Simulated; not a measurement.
## Li(110) slab, 3 layers, mode at Γ of 60.0i cm⁻¹, pattern of space group no. 38: energy from the parent against largest atomic shift, fitted and tested on a withheld row

System: Li(110) slab, 3 layers, mode at Γ of 60.0i cm⁻¹, pattern of space group no. 38, 3 Li in the cell. Cell as run: a = 3.035, b = 3.035, c = 33.671 Å, angles 90.0, 90.0, 65.2°, 3 atoms. From the study “Li(110) slab, 3 layers: a soft mode frozen in”.

Method: DFT PBE, scalar-relativistic, plane waves, PAW; PAW set soft_1. Settings shared by all rows: cutoff 420 eV, Methfessel-Paxton occupations, smearing width 0.2 eV. Each path keeps the symmetry of its pattern, so a lower phase may lie along a pattern not tried. In a sheet or slab the interpolated bending branch near Γ is rough, since the rotational sum rule isn't imposed. A phonon run warned that its eigensolver left some bands unconverged in a pass. The starting cell was built on a prototype and not taken from a measurement.

Results; the value marked ? is withheld:

```
largest atomic shift (Å)  energy from the parent (meV/atom)
                       0                              0.000
                    0.04                             -0.035
                    0.08                             -0.138
                    0.14                             -0.409
                    0.22                             -0.918
                    0.32                             -1.542
                    0.45                             -1.478
                     0.6                                  ?
```

**Question.** Fit the rows given and predict the energy from the parent at largest atomic shift = 0.6 Å.

**Law.** Measured from the parent, where it is zero, the energy is expanded in even powers of the amplitude, as for a mode whose two signs are alike. In symbols, E = c2 u² + c4 u⁴ + c6 u⁶, with energy from the parent in meV/atom.

**Fit.** Least squares on 6 rows gives c2 = -22.2328, c4 = 66.2187 and c6 = 37.1865.

```
largest atomic shift (Å)  computed      fit  computed − fit
                    0.04    -0.035  -0.0354          0.0004
                    0.08    -0.138  -0.1396          0.0016
                    0.14    -0.409  -0.4100          0.0010
                    0.22    -0.918  -0.9167         -0.0013
                    0.32    -1.542  -1.5424          0.0004
                    0.45    -1.478  -1.4780          0.0000
```

The quadratic term is negative, so the parent is unstable along this mode; the fit's minimum lies at u = 0.386 Å, 1.72 meV/atom down.

**Prediction.** At largest atomic shift = 0.6 Å the law predicts 2.3131 meV/atom. The computed value is 1.588 meV/atom, 0.7251 below the prediction (31.3 % of it). The row lies beyond the fitted rows, so this is an extrapolation. The miss is 760 times the rms residual of the fit, 0.0010.

So the prediction fails: the law follows the fitted rows but not this one.

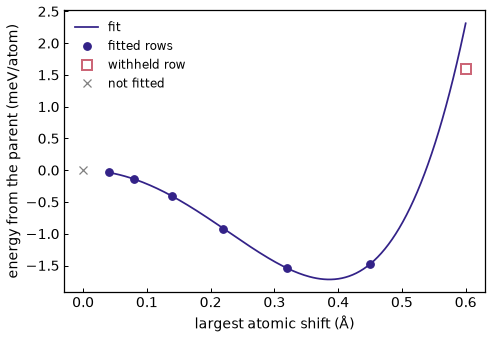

The rows, the fitted law and the withheld row.

Measured cost of this study's runs, whether or not they are used above (PBE, Li, 3 atoms, cutoff 420 eV), all on 4 threads of Arm Neoverse V1, shared host:

| run | k-mesh | q-mesh | runs | wall time |
| --- | --- | --- | --- | --- |
| SCF | 6×6×1 | – | 1 | 1 s |
| cell relaxation | 14×14×1 | – | 1 | 28 s |
| cell relaxation | 16×16×1 | – | 1 | 25 s |
| DFPT phonons | 16×16×1 | – | 1 | 38 s |
| DFPT phonons | 16×16×1 | 4×4×1 | 1 | 8 min |
| SCF | 16×16×1 | – | 9 | 4.7 to 32 s each |

[Logs are printed without paths, hosts, clocks, repeated set-up lines and the standing remarks that a program may print on its own settings, such as how far it seeks lower states.]

[Hosts, paths, dates, database ids (printed as entryN), source tags and the programs' standing remarks are cut or masked in the printed files.]
